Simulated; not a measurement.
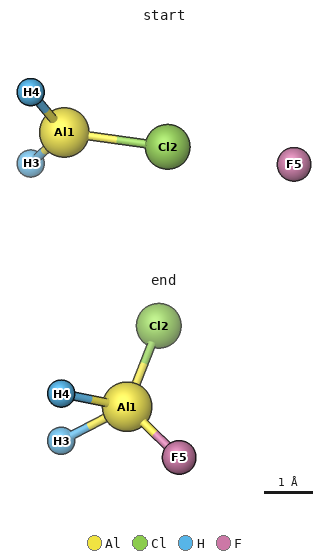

The structure of AlH2ClF (multiplicity 2) before (top) and after (bottom) a relaxation, at one scale.

The picture is a ball-and-stick view, seen from a free direction.

The run was meant to prepare an end point of a later path (reaction) calculation, from a guessed geometry; whether the relaxed structure still is that end point isn't judged here.

Level of theory: UKS PBE-D4/6-31G*. Set-up: collinear spin; force threshold 0.03 eV/Å; at most 50 steps.

Describe what moved and what it gained.

Answer. After 34 geometry steps the energy has fallen by 341.7 kJ/mol. The largest force component goes from 0.76 to 0.0051 eV/Å. The forces were under the threshold at step 4 (counted from 0), but the run went on from there. The atom that moves furthest after the best rigid fit is F5 (2.51 Å). By element the largest moves are F 2.51 Å, Cl 2.13 Å, Al 1.34 Å, H 1.00 Å. Some distances before and after: Al1–F5 4.893 → 1.664 Å, Al1–H3 1.595 → 1.695 Å, Al1–Cl2 2.201 → 2.107 Å. New bonds form, among them: Al1–F5 (4.89 → 1.66 Å). Among the angles between lasting bonds that change: H3–Al1–H4 126.7° → 67.6°, Cl2–Al1–H3 116.7° → 113.8°. The run took 110 s on 1 thread of Arm Neoverse V1, on a shared host, peak memory 0.15 GiB.

Limits of the set-up: the start holds two separate molecules, 2.7 Å apart at their closest, whose relative position is a soft coordinate.
